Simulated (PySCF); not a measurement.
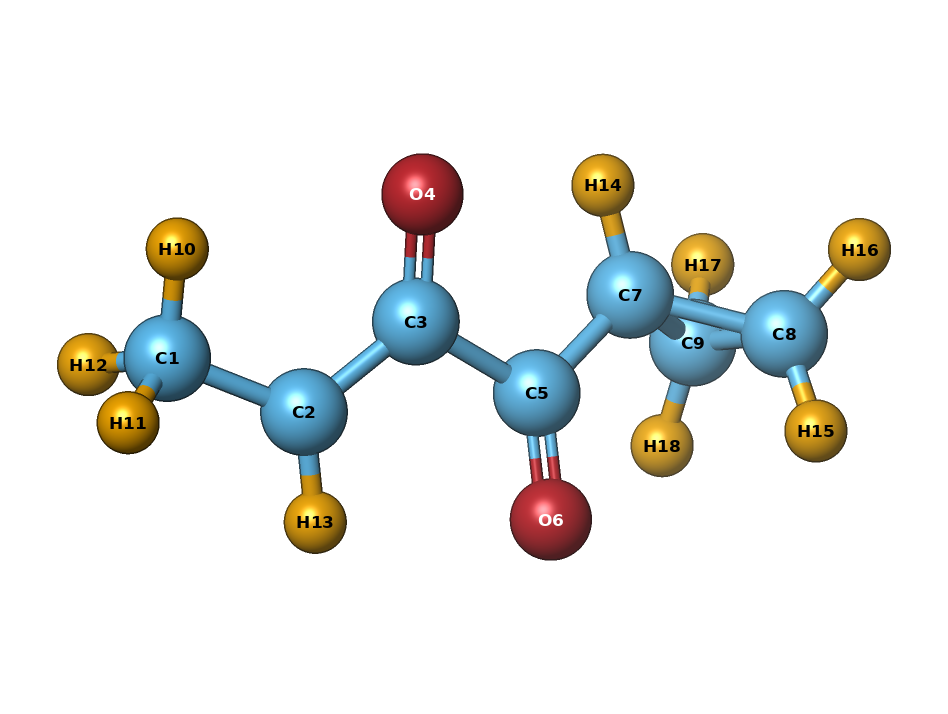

Charge 0, doublet. The geometry was computed by an optimisation with GFN2-xTB. No frequency run is at hand to confirm it as a minimum. Level of theory: UKS B3LYP, pcH-1 on C H O, non-relativistic (PySCF 2.14.0). Fermi-contact and spin-dipolar terms alone, no spin-orbit part.

Which nucleus has the largest dipolar (anisotropic) hyperfine coupling?

Answer. 13C at C2: principal values −57.5, −56.6, 114.1 MHz.

List the isotropic and dipolar parts for the nuclei with the largest dipolar parts, one of each equivalent set.

| atom | isotope | a_iso (MHz) | dipolar part (MHz) |
| --- | --- | --- | --- |
| C2 | 13C | 57.9 | −57.5, −56.6, 114.1 |
| O4 | 17O | −24.1 | −109.1, 54.4, 54.7 |
| H13 | 1H | −46.0 | −27.0, −2.1, 29.1 |
| O6 | 17O | −2.1 | −11.8, 4.2, 7.6 |
| C3 | 13C | −37.6 | −11.4, 3.5, 8.0 |
| H12 | 1H | 108.6 | −4.3, −3.1, 7.4 |
| H11 | 1H | 71.2 | −4.6, −2.5, 7.1 |
| H10 | 1H | 6.8 | −4.5, −1.4, 5.9 |

Run time: the PySCF run behind this (18 atoms in its input) took 89 s (wall time) on one thread of Arm Neoverse V2, with a peak memory of 1.1 GiB. The host was shared, so the time is rough.
